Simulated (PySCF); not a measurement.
# BrFH2P−, cut into parts across a bond: interaction energy, part 2 of 4

PySCF 2.14.0. Atoms count from 0, parts from 1. The steps go on from the part before.

## 4. Coupled-cluster interaction energy: CCSD(T) and MP2, 2.94 Å

The job: settings as JSON, then the geometry in Å.

```
{"job": {"kind": "intercc", "basis": "aug-cc-pVDZ", "basis_mid": "aug-cc-pVTZ", "basis_large": "aug-cc-pVQZ"}, "charge": -1, "multiplicity": 1, "parts": [{"atoms": "0-3", "charge": 0, "multiplicity": 1}, {"atoms": "4-4", "charge": -1, "multiplicity": 1}]}
F      1.328106    -0.319437    -0.109739
P     -0.257608    -0.178117     0.505782
H     -0.789624    -1.070599    -0.457461
H     -0.539960     0.976355    -0.265270
Br    -3.140626     0.141595     0.976364
```

Level: CCSD(T)/aug-cc-pVDZ and MP2/aug-cc-pVTZ, aug-cc-pVQZ counterpoise interaction energy, frozen core, gas phase.

Output:

```text
part 1, own basis, geometry of the cluster: E = -441.3994364115 (as before)

part 2, own basis, geometry of the cluster: E = -2572.5340453779 (as before)

part 1, own basis, relaxed alone: E = -441.4069203760 (as before)

part 2, own basis, relaxed alone: E = -2572.5340453779 (as before)

cluster
final grid: 6400 points
cycle   1  E = -3013.9486777946  dE = -2.317e-02  |g| = 6.579e-02  |ddm| = 6.620e-01
cycle   2  E = -3013.9519503576  dE = -3.273e-03  |g| = 3.055e-02  |ddm| = 1.792e-01
cycle   3  E = -3013.9526201619  dE = -6.698e-04  |g| = 1.741e-02  |ddm| = 7.419e-02
cycle   4  E = -3013.9528607551  dE = -2.406e-04  |g| = 3.973e-03  |ddm| = 5.839e-02
cycle   5  E = -3013.9528760415  dE = -1.529e-05  |g| = 1.638e-03  |ddm| = 1.410e-02
cycle   6  E = -3013.9528777120  dE = -1.670e-06  |g| = 4.167e-04  |ddm| = 4.768e-03
cycle   7  E = -3013.9528778875  dE = -1.755e-07  |g| = 1.360e-04  |ddm| = 1.740e-03
cycle   8  E = -3013.9528779060  dE = -1.844e-08  |g| = 3.879e-05  |ddm| = 5.250e-04
cycle   9  E = -3013.9528779076  dE = -1.627e-09  |g| = 1.075e-05  |ddm| = 1.634e-04
cycle  10  E = -3013.9528779077  dE = -1.028e-10  |g| = 3.293e-06  |ddm| = 3.844e-05
converged SCF energy = -3013.9528779077

part 1 in the basis of the cluster
final grid: 6400 points
cycle   1  E = -441.3996588936  dE = -2.205e-04  |g| = 2.555e-03  |ddm| = 4.391e-01
cycle   2  E = -441.3996609109  dE = -2.017e-06  |g| = 3.074e-04  |ddm| = 4.432e-02
cycle   3  E = -441.3996609538  dE = -4.295e-08  |g| = 3.439e-05  |ddm| = 6.139e-03
cycle   4  E = -441.3996609545  dE = -6.920e-10  |g| = 7.396e-06  |ddm| = 3.892e-04
converged SCF energy = -441.3996609545

part 2 in the basis of the cluster
final grid: 6400 points
cycle   1  E = -2572.5337589897  dE = -2.479e-05  |g| = 1.141e-03  |ddm| = 9.038e-02
cycle   2  E = -2572.5337596855  dE = -6.958e-07  |g| = 2.995e-04  |ddm| = 8.894e-03
cycle   3  E = -2572.5337597563  dE = -7.085e-08  |g| = 1.608e-04  |ddm| = 1.739e-03
cycle   4  E = -2572.5337597645  dE = -8.191e-09  |g| = 2.665e-05  |ddm| = 4.476e-04
cycle   5  E = -2572.5337597654  dE = -9.227e-10  |g| = 4.348e-06  |ddm| = 2.185e-04
converged SCF energy = -2572.5337597654

Interaction energy (kcal/mol)
  counterpoise      -18.810
  uncorrected       -20.577
  dispersion part     0.000
  deformation         2.380
  binding           -16.429

Decomposition of the uncorrected value (kcal/mol)
  electrostatic     -28.492
  Pauli              33.302
  orbital           -17.175
  dispersion          0.000
  correlation        -8.211

Charge of each part in the cluster: -0.078 -0.922
part 1, own basis, geometry of the cluster: E = -441.4119572799 (as before)

part 2, own basis, geometry of the cluster: E = -2572.5363904065 (as before)

part 1, own basis, relaxed alone: E = -441.4201358801 (as before)

part 2, own basis, relaxed alone: E = -2572.5363904065 (as before)

cluster
final grid: 6400 points
cycle   1  E = -3013.9634528511  dE = -2.310e-02  |g| = 6.777e-02  |ddm| = 6.968e-01
cycle   2  E = -3013.9667549539  dE = -3.302e-03  |g| = 3.146e-02  |ddm| = 2.250e-01
cycle   3  E = -3013.9674274697  dE = -6.725e-04  |g| = 1.774e-02  |ddm| = 9.130e-02
cycle   4  E = -3013.9676756681  dE = -2.482e-04  |g| = 4.121e-03  |ddm| = 7.204e-02
cycle   5  E = -3013.9676930128  dE = -1.734e-05  |g| = 1.721e-03  |ddm| = 1.985e-02
cycle   6  E = -3013.9676946256  dE = -1.613e-06  |g| = 5.034e-04  |ddm| = 5.852e-03
cycle   7  E = -3013.9676948429  dE = -2.173e-07  |g| = 1.632e-04  |ddm| = 2.106e-03
cycle   8  E = -3013.9676948675  dE = -2.466e-08  |g| = 4.636e-05  |ddm| = 8.113e-04
cycle   9  E = -3013.9676948697  dE = -2.212e-09  |g| = 1.383e-05  |ddm| = 2.405e-04
cycle  10  E = -3013.9676948699  dE = -1.596e-10  |g| = 4.537e-06  |ddm| = 5.549e-05
converged SCF energy = -3013.9676948699

part 1 in the basis of the cluster
final grid: 6400 points
cycle   1  E = -441.4119998925  dE = -4.097e-05  |g| = 1.122e-03  |ddm| = 3.744e-01
cycle   2  E = -441.4120003545  dE = -4.620e-07  |g| = 1.429e-04  |ddm| = 3.734e-02
cycle   3  E = -441.4120003633  dE = -8.782e-09  |g| = 2.175e-05  |ddm| = 5.052e-03
cycle   4  E = -441.4120003634  dE = -9.857e-11  |g| = 1.165e-05  |ddm| = 1.504e-04
converged SCF energy = -441.4120003634

part 2 in the basis of the cluster
final grid: 6400 points
cycle   1  E = -2572.5360953718  dE = -7.086e-06  |g| = 1.010e-03  |ddm| = 4.617e-02
cycle   2  E = -2572.5360958773  dE = -5.055e-07  |g| = 4.440e-04  |ddm| = 5.307e-03
cycle   3  E = -2572.5360959369  dE = -5.965e-08  |g| = 1.461e-04  |ddm| = 1.571e-03
cycle   4  E = -2572.5360959514  dE = -1.450e-08  |g| = 2.449e-05  |ddm| = 7.248e-04
cycle   5  E = -2572.5360959520  dE = -5.766e-10  |g| = 4.422e-06  |ddm| = 1.937e-04
converged SCF energy = -2572.5360959520

Interaction energy (kcal/mol)
  counterpoise      -19.601
  uncorrected       -20.835
  dispersion part     0.000
  deformation         2.962
  binding           -16.638

Decomposition of the uncorrected value (kcal/mol)
  electrostatic     -28.308
  Pauli              33.137
  orbital           -17.158
  dispersion          0.000
  correlation        -8.506

Charge of each part in the cluster: -0.079 -0.921
part 1 in the basis of the cluster: E(HF) = -441.355494845  E2 = -0.339541986  E(CCSD corr) = -0.363386173  (T) = -0.009839354
part 2 in the basis of the cluster: E(HF) = -2572.462702471  E2 = -0.149023686  E(CCSD corr) = -0.158038280  (T) = -0.003917052
cluster: E(HF) = -3013.836911281  E2 = -0.496048866  E(CCSD corr) = -0.526487620  (T) = -0.014801523

Counterpoise interaction energy (kcal/mol)
  hf_small                 -11.743
  mp2_small                -16.439
  ccsd_small               -14.920
  ccsdt_small              -15.576
  hf_large                 -12.298
  mp2_large                -19.601
  hf_middle                -12.210
  mp2_middle               -18.810
  scs_mp2_large            -17.734
  mp2_limit                -20.113
  ccsdt_less_mp2             0.863
  ccsdt_limit_estimate     -19.250
  bsse_mp2_large             1.234
```

Wall time 4 min (1 thread of Arm Neoverse N1, shared host); peak memory 1.3 GiB.

Contacts at this geometry (a selection, picked against the atoms' radii; other short pairs can be missing):

| atoms | distance (Å) | kind (by distance and angle) | angle (°) |
| --- | --- | --- | --- |
| P1···Br4 | 2.94 | pnictogen bond | 168 |

| method | interaction energy (kcal/mol) | from CCSD(T), limit estimate (kcal/mol) |
| --- | --- | --- |
| HF/aug-cc-pVDZ | -11.74 | +7.51 |
| MP2/aug-cc-pVDZ | -16.44 | +2.81 |
| CCSD/aug-cc-pVDZ | -14.92 | +4.33 |
| CCSD(T)/aug-cc-pVDZ | -15.58 | +3.67 |
| HF/aug-cc-pVQZ | -12.30 | +6.95 |
| MP2/aug-cc-pVQZ | -19.60 | -0.35 |
| SCS-MP2/aug-cc-pVQZ | -17.73 | +1.52 |
| MP2, extrapolated | -20.11 | -0.86 |
| CCSD(T), limit estimate | -19.25 | 0 |

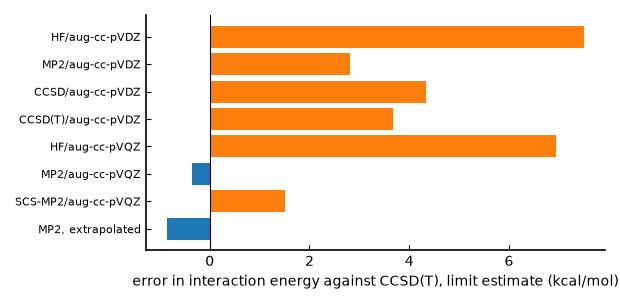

Error of each method against CCSD(T), limit estimate.

These energies keep the parts at their geometry in the cluster; deforming them to it costs 2.96 kcal/mol (MP2).

## 5. Coupled-cluster interaction energy: CCSD(T) and MP2, 3.08 Å

Same as in step 4 but for these lines:

```diff
@@ -5,2 +5,2 @@
 H     -0.539960     0.976355    -0.265270
-Br    -3.140626     0.141595     0.976364
+Br    -3.277912     0.156820     0.998772
```

With the program's defaults for keys left out, this is: CCSD(T)/aug-cc-pVDZ and MP2/aug-cc-pVTZ, aug-cc-pVQZ counterpoise interaction energy, frozen core, gas phase.

Output:

```text
part 1, own basis, geometry of the cluster: E = -441.3994364115 (as before)

part 2, own basis, geometry of the cluster: E = -2572.5340453779 (as before)

part 1, own basis, relaxed alone: E = -441.4069203760 (as before)

part 2, own basis, relaxed alone: E = -2572.5340453779 (as before)

cluster
final grid: 6400 points
cycle   1  E = -3013.9506869779  dE = -1.753e-02  |g| = 5.706e-02  |ddm| = 5.790e-01
cycle   2  E = -3013.9530758318  dE = -2.389e-03  |g| = 2.690e-02  |ddm| = 1.541e-01
cycle   3  E = -3013.9535490975  dE = -4.733e-04  |g| = 1.506e-02  |ddm| = 6.010e-02
cycle   4  E = -3013.9537294345  dE = -1.803e-04  |g| = 3.349e-03  |ddm| = 4.902e-02
cycle   5  E = -3013.9537409416  dE = -1.151e-05  |g| = 1.344e-03  |ddm| = 1.217e-02
cycle   6  E = -3013.9537421194  dE = -1.178e-06  |g| = 3.774e-04  |ddm| = 4.040e-03
cycle   7  E = -3013.9537422611  dE = -1.416e-07  |g| = 1.208e-04  |ddm| = 1.525e-03
cycle   8  E = -3013.9537422762  dE = -1.510e-08  |g| = 3.284e-05  |ddm| = 4.771e-04
cycle   9  E = -3013.9537422774  dE = -1.220e-09  |g| = 8.514e-06  |ddm| = 1.465e-04
cycle  10  E = -3013.9537422774  dE = -5.639e-11  |g| = 2.485e-06  |ddm| = 3.214e-05
converged SCF energy = -3013.9537422774

part 1 in the basis of the cluster
final grid: 6400 points
cycle   1  E = -441.3996366882  dE = -1.987e-04  |g| = 2.360e-03  |ddm| = 4.100e-01
cycle   2  E = -441.3996384344  dE = -1.746e-06  |g| = 2.837e-04  |ddm| = 4.053e-02
cycle   3  E = -441.3996384722  dE = -3.773e-08  |g| = 3.277e-05  |ddm| = 5.661e-03
cycle   4  E = -441.3996384728  dE = -6.462e-10  |g| = 8.278e-06  |ddm| = 3.735e-04
converged SCF energy = -441.3996384728

part 2 in the basis of the cluster
final grid: 6400 points
cycle   1  E = -2572.5337720594  dE = -2.228e-05  |g| = 1.086e-03  |ddm| = 7.914e-02
cycle   2  E = -2572.5337727066  dE = -6.473e-07  |g| = 2.946e-04  |ddm| = 7.946e-03
cycle   3  E = -2572.5337727738  dE = -6.713e-08  |g| = 1.560e-04  |ddm| = 1.622e-03
cycle   4  E = -2572.5337727820  dE = -8.272e-09  |g| = 2.563e-05  |ddm| = 4.548e-04
cycle   5  E = -2572.5337727829  dE = -8.836e-10  |g| = 4.566e-06  |ddm| = 2.020e-04
converged SCF energy = -2572.5337727829

Interaction energy (kcal/mol)
  counterpoise      -18.051
  uncorrected       -19.564
  dispersion part     0.000
  deformation         2.380
  binding           -15.671

Decomposition of the uncorrected value (kcal/mol)
  electrostatic     -22.799
  Pauli              22.819
  orbital           -12.919
  dispersion          0.000
  correlation        -6.666

Charge of each part in the cluster: -0.063 -0.937
part 1, own basis, geometry of the cluster: E = -441.4119572799 (as before)

part 2, own basis, geometry of the cluster: E = -2572.5363904065 (as before)

part 1, own basis, relaxed alone: E = -441.4201358801 (as before)

part 2, own basis, relaxed alone: E = -2572.5363904065 (as before)

cluster
final grid: 6400 points
cycle   1  E = -3013.9654408215  dE = -1.750e-02  |g| = 5.896e-02  |ddm| = 6.044e-01
cycle   2  E = -3013.9678574299  dE = -2.417e-03  |g| = 2.754e-02  |ddm| = 1.949e-01
cycle   3  E = -3013.9683357145  dE = -4.783e-04  |g| = 1.536e-02  |ddm| = 7.423e-02
cycle   4  E = -3013.9685189434  dE = -1.832e-04  |g| = 3.529e-03  |ddm| = 6.047e-02
cycle   5  E = -3013.9685322414  dE = -1.330e-05  |g| = 1.403e-03  |ddm| = 1.760e-02
cycle   6  E = -3013.9685333935  dE = -1.152e-06  |g| = 4.569e-04  |ddm| = 4.945e-03
cycle   7  E = -3013.9685335663  dE = -1.728e-07  |g| = 1.429e-04  |ddm| = 1.898e-03
cycle   8  E = -3013.9685335862  dE = -1.989e-08  |g| = 3.887e-05  |ddm| = 7.436e-04
cycle   9  E = -3013.9685335878  dE = -1.608e-09  |g| = 1.103e-05  |ddm| = 2.010e-04
cycle  10  E = -3013.9685335879  dE = -1.123e-10  |g| = 3.528e-06  |ddm| = 4.461e-05
converged SCF energy = -3013.9685335879

part 1 in the basis of the cluster
final grid: 6400 points
cycle   1  E = -441.4119959429  dE = -3.741e-05  |g| = 1.066e-03  |ddm| = 3.496e-01
cycle   2  E = -441.4119963615  dE = -4.186e-07  |g| = 1.348e-04  |ddm| = 3.492e-02
cycle   3  E = -441.4119963694  dE = -7.861e-09  |g| = 2.035e-05  |ddm| = 4.704e-03
cycle   4  E = -441.4119963695  dE = -8.538e-11  |g| = 1.091e-05  |ddm| = 1.390e-04
converged SCF energy = -441.4119963695

part 2 in the basis of the cluster
final grid: 6400 points
cycle   1  E = -2572.5361100082  dE = -6.586e-06  |g| = 9.682e-04  |ddm| = 4.465e-02
cycle   2  E = -2572.5361104857  dE = -4.775e-07  |g| = 4.243e-04  |ddm| = 5.274e-03
cycle   3  E = -2572.5361105423  dE = -5.662e-08  |g| = 1.419e-04  |ddm| = 1.528e-03
cycle   4  E = -2572.5361105563  dE = -1.398e-08  |g| = 2.379e-05  |ddm| = 7.180e-04
cycle   5  E = -2572.5361105569  dE = -5.793e-10  |g| = 4.659e-06  |ddm| = 1.783e-04
converged SCF energy = -2572.5361105569

Interaction energy (kcal/mol)
  counterpoise      -18.658
  uncorrected       -19.703
  dispersion part     0.000
  deformation         2.962
  binding           -15.695

Decomposition of the uncorrected value (kcal/mol)
  electrostatic     -22.673
  Pauli              22.746
  orbital           -12.919
  dispersion          0.000
  correlation        -6.856

Charge of each part in the cluster: -0.064 -0.936
part 1 in the basis of the cluster: E(HF) = -441.355486337  E2 = -0.339452138  E(CCSD corr) = -0.363294016  (T) = -0.009829564
part 2 in the basis of the cluster: E(HF) = -2572.462682987  E2 = -0.148704008  E(CCSD corr) = -0.157698127  (T) = -0.003870847
cluster: E(HF) = -3013.838075709  E2 = -0.494242573  E(CCSD corr) = -0.525205896  (T) = -0.014576248

Counterpoise interaction energy (kcal/mol)
  hf_small                 -12.491
  mp2_small                -16.311
  ccsd_small               -15.136
  ccsdt_small              -15.685
  hf_large                 -12.818
  mp2_large                -18.658
  hf_middle                -12.758
  mp2_middle               -18.051
  scs_mp2_large            -17.133
  mp2_limit                -19.056
  ccsdt_less_mp2             0.625
  ccsdt_limit_estimate     -18.431
  bsse_mp2_large             1.045
```

It took 4 min on 1 thread of Arm Neoverse N1, shared host; peak memory 1.2 GiB.

Contacts at this geometry (a selection, picked against the atoms' radii; other short pairs can be missing):

| atoms | distance (Å) | kind (by distance and angle) | angle (°) |
| --- | --- | --- | --- |
| P1···Br4 | 3.08 | pnictogen bond | 168 |

Differences are taken before rounding.

| method | interaction energy (kcal/mol) | from CCSD(T), limit estimate (kcal/mol) |
| --- | --- | --- |
| HF/aug-cc-pVDZ | -12.49 | +5.94 |
| MP2/aug-cc-pVDZ | -16.31 | +2.12 |
| CCSD/aug-cc-pVDZ | -15.14 | +3.30 |
| CCSD(T)/aug-cc-pVDZ | -15.69 | +2.75 |
| HF/aug-cc-pVQZ | -12.82 | +5.61 |
| MP2/aug-cc-pVQZ | -18.66 | -0.23 |
| SCS-MP2/aug-cc-pVQZ | -17.13 | +1.30 |
| MP2, extrapolated | -19.06 | -0.63 |
| CCSD(T), limit estimate | -18.43 | 0 |

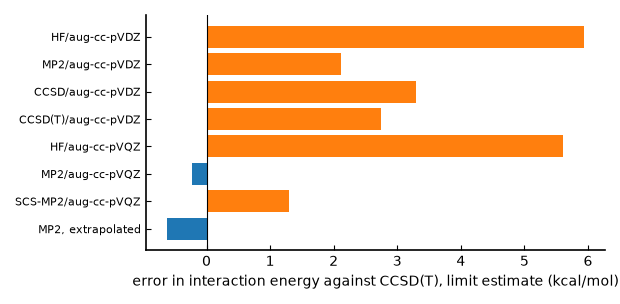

Deviations from CCSD(T), limit estimate, method by method.

These energies keep the parts at their geometry in the cluster; deforming them to it costs 2.96 kcal/mol (MP2).

## 6. Coupled-cluster interaction energy: CCSD(T) and MP2, 2.66 Å

Same as in step 5 but for these lines:

```diff
@@ -5,2 +5,2 @@
 H     -0.539960     0.976355    -0.265270
-Br    -3.277912     0.156820     0.998772
+Br    -2.866052     0.111147     0.931546
```

Level: CCSD(T)/aug-cc-pVDZ and MP2/aug-cc-pVTZ, aug-cc-pVQZ counterpoise interaction energy, frozen core, gas phase.

Output:

```text
part 1, own basis, geometry of the cluster: E = -441.3994364115 (as before)

part 2, own basis, geometry of the cluster: E = -2572.5340453779 (as before)

part 1, own basis, relaxed alone: E = -441.4069203760 (as before)

part 2, own basis, relaxed alone: E = -2572.5340453779 (as before)

cluster
final grid: 6400 points
cycle   1  E = -3013.9377722794  dE = -4.245e-02  |g| = 9.104e-02  |ddm| = 9.065e-01
cycle   2  E = -3013.9440540271  dE = -6.282e-03  |g| = 4.099e-02  |ddm| = 2.562e-01
cycle   3  E = -3013.9454252809  dE = -1.371e-03  |g| = 2.310e-02  |ddm| = 1.148e-01
cycle   4  E = -3013.9458623732  dE = -4.371e-04  |g| = 5.750e-03  |ddm| = 8.485e-02
cycle   5  E = -3013.9458905493  dE = -2.818e-05  |g| = 2.420e-03  |ddm| = 1.982e-02
cycle   6  E = -3013.9458940172  dE = -3.468e-06  |g| = 5.203e-04  |ddm| = 6.839e-03
cycle   7  E = -3013.9458942832  dE = -2.660e-07  |g| = 1.738e-04  |ddm| = 2.227e-03
cycle   8  E = -3013.9458943112  dE = -2.804e-08  |g| = 5.264e-05  |ddm| = 6.652e-04
cycle   9  E = -3013.9458943142  dE = -2.907e-09  |g| = 1.582e-05  |ddm| = 2.113e-04
cycle  10  E = -3013.9458943143  dE = -1.869e-10  |g| = 4.953e-06  |ddm| = 5.059e-05
converged SCF energy = -3013.9458943143

part 1 in the basis of the cluster
final grid: 6400 points
cycle   1  E = -441.3996909531  dE = -2.515e-04  |g| = 2.805e-03  |ddm| = 4.615e-01
cycle   2  E = -441.3996934206  dE = -2.467e-06  |g| = 3.448e-04  |ddm| = 5.025e-02
cycle   3  E = -441.3996934733  dE = -5.269e-08  |g| = 3.827e-05  |ddm| = 7.072e-03
cycle   4  E = -441.3996934740  dE = -7.727e-10  |g| = 1.118e-05  |ddm| = 4.087e-04
converged SCF energy = -441.3996934740

part 2 in the basis of the cluster
final grid: 6400 points
cycle   1  E = -2572.5337343949  dE = -3.117e-05  |g| = 1.268e-03  |ddm| = 1.141e-01
cycle   2  E = -2572.5337352019  dE = -8.071e-07  |g| = 3.058e-04  |ddm| = 1.118e-02
cycle   3  E = -2572.5337352810  dE = -7.910e-08  |g| = 1.668e-04  |ddm| = 2.044e-03
cycle   4  E = -2572.5337352890  dE = -7.963e-09  |g| = 2.885e-05  |ddm| = 4.335e-04
cycle   5  E = -2572.5337352900  dE = -9.991e-10  |g| = 3.877e-06  |ddm| = 2.660e-04
converged SCF energy = -2572.5337352900

Interaction energy (kcal/mol)
  counterpoise      -17.749
  uncorrected       -20.147
  dispersion part     0.000
  deformation         2.380
  binding           -15.369

Decomposition of the uncorrected value (kcal/mol)
  electrostatic     -47.133
  Pauli              70.869
  orbital           -31.737
  dispersion          0.000
  correlation       -12.145

Charge of each part in the cluster: -0.118 -0.882
part 1, own basis, geometry of the cluster: E = -441.4119572799 (as before)

part 2, own basis, geometry of the cluster: E = -2572.5363904065 (as before)

part 1, own basis, relaxed alone: E = -441.4201358801 (as before)

part 2, own basis, relaxed alone: E = -2572.5363904065 (as before)

cluster
final grid: 6400 points
cycle   1  E = -3013.9526676023  dE = -4.229e-02  |g| = 9.360e-02  |ddm| = 9.503e-01
cycle   2  E = -3013.9589845539  dE = -6.317e-03  |g| = 4.279e-02  |ddm| = 3.046e-01
cycle   3  E = -3013.9603397238  dE = -1.355e-03  |g| = 2.374e-02  |ddm| = 1.355e-01
cycle   4  E = -3013.9608118666  dE = -4.721e-04  |g| = 5.785e-03  |ddm| = 1.026e-01
cycle   5  E = -3013.9608429695  dE = -3.110e-05  |g| = 2.537e-03  |ddm| = 2.558e-02
cycle   6  E = -3013.9608462998  dE = -3.330e-06  |g| = 6.290e-04  |ddm| = 8.262e-03
cycle   7  E = -3013.9608466289  dE = -3.291e-07  |g| = 2.160e-04  |ddm| = 2.525e-03
cycle   8  E = -3013.9608466677  dE = -3.884e-08  |g| = 6.327e-05  |ddm| = 9.785e-04
cycle   9  E = -3013.9608466717  dE = -3.935e-09  |g| = 2.027e-05  |ddm| = 3.349e-04
cycle  10  E = -3013.9608466720  dE = -3.124e-10  |g| = 6.615e-06  |ddm| = 8.372e-05
converged SCF energy = -3013.9608466720

part 1 in the basis of the cluster
final grid: 6400 points
cycle   1  E = -441.4120096453  dE = -4.960e-05  |g| = 1.251e-03  |ddm| = 4.358e-01
cycle   2  E = -441.4120102068  dE = -5.615e-07  |g| = 1.600e-04  |ddm| = 4.372e-02
cycle   3  E = -441.4120102177  dE = -1.088e-08  |g| = 2.410e-05  |ddm| = 5.929e-03
cycle   4  E = -441.4120102178  dE = -1.281e-10  |g| = 1.314e-05  |ddm| = 1.838e-04
converged SCF energy = -441.4120102178

part 2 in the basis of the cluster
final grid: 6400 points
cycle   1  E = -2572.5360664491  dE = -8.210e-06  |g| = 1.096e-03  |ddm| = 5.624e-02
cycle   2  E = -2572.5360670178  dE = -5.687e-07  |g| = 4.835e-04  |ddm| = 5.743e-03
cycle   3  E = -2572.5360670843  dE = -6.658e-08  |g| = 1.553e-04  |ddm| = 1.679e-03
cycle   4  E = -2572.5360671000  dE = -1.571e-08  |g| = 2.606e-05  |ddm| = 7.654e-04
cycle   5  E = -2572.5360671006  dE = -5.812e-10  |g| = 3.947e-06  |ddm| = 2.419e-04
converged SCF energy = -2572.5360671006

Interaction energy (kcal/mol)
  counterpoise      -19.077
  uncorrected       -20.840
  dispersion part     0.000
  deformation         2.962
  binding           -16.115

Decomposition of the uncorrected value (kcal/mol)
  electrostatic     -46.907
  Pauli              70.527
  orbital           -31.670
  dispersion          0.000
  correlation       -12.790

Charge of each part in the cluster: -0.119 -0.881
part 1 in the basis of the cluster: E(HF) = -441.355520941  E2 = -0.339774857  E(CCSD corr) = -0.363625502  (T) = -0.009865301
part 2 in the basis of the cluster: E(HF) = -2572.462749271  E2 = -0.149835163  E(CCSD corr) = -0.158905784  (T) = -0.004032342
cluster: E(HF) = -3013.828990934  E2 = -0.500496870  E(CCSD corr) = -0.529541142  (T) = -0.015286532

Counterpoise interaction energy (kcal/mol)
  hf_small                  -6.727
  mp2_small                -13.559
  ccsd_small               -11.126
  ccsdt_small              -11.998
  hf_large                  -8.013
  mp2_large                -19.077
  hf_middle                 -7.822
  mp2_middle               -17.749
  scs_mp2_large            -16.341
  mp2_limit                -19.907
  ccsdt_less_mp2             1.561
  ccsdt_limit_estimate     -18.346
  bsse_mp2_large             1.762
```

Run time: 4 min. Hardware: 1 thread of Arm Neoverse N1, shared host; peak memory 1.3 GiB.

Contacts at this geometry (a selection, picked against the atoms' radii; other short pairs can be missing):

| atoms | distance (Å) | kind (by distance and angle) | angle (°) |
| --- | --- | --- | --- |
| P1···Br4 | 2.66 | pnictogen bond | 168 |

Differences are taken before rounding.

| method | interaction energy (kcal/mol) | from CCSD(T), limit estimate (kcal/mol) |
| --- | --- | --- |
| HF/aug-cc-pVDZ | -6.73 | +11.62 |
| MP2/aug-cc-pVDZ | -13.56 | +4.79 |
| CCSD/aug-cc-pVDZ | -11.13 | +7.22 |
| CCSD(T)/aug-cc-pVDZ | -12.00 | +6.35 |
| HF/aug-cc-pVQZ | -8.01 | +10.33 |
| MP2/aug-cc-pVQZ | -19.08 | -0.73 |
| SCS-MP2/aug-cc-pVQZ | -16.34 | +2.00 |
| MP2, extrapolated | -19.91 | -1.56 |
| CCSD(T), limit estimate | -18.35 | 0 |

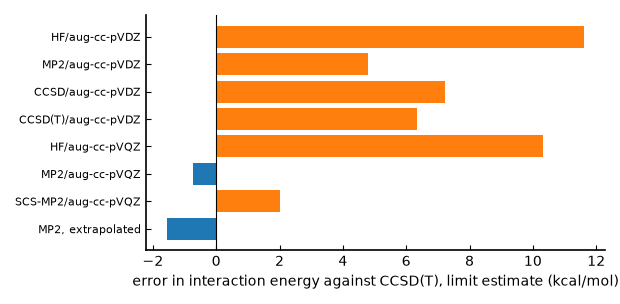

Error of each method against CCSD(T), limit estimate.

These energies keep the parts at their geometry in the cluster; deforming them to it costs 2.96 kcal/mol (MP2).

(Part 2 of 4 ends here.)
